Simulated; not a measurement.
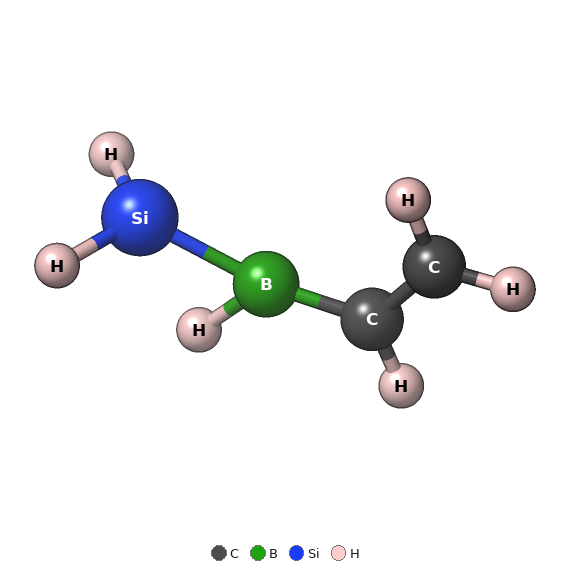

The species has charge +1 and is a spin singlet. Computed geometry: PBE0-D4/def2-TZVP optimisation. No frequency run is at hand to confirm it as a minimum. Level of theory: RKS PBE0-D4/def2-TZVP.

**Estimate the dispersion correction.**

−12.8 kJ/mol.

The PBE0-D4/def2-TZVP run behind this (10 atoms in its input) took 31 s of wall time on 2 threads of Arm Neoverse V1. The host was shared, and the program was a development build.
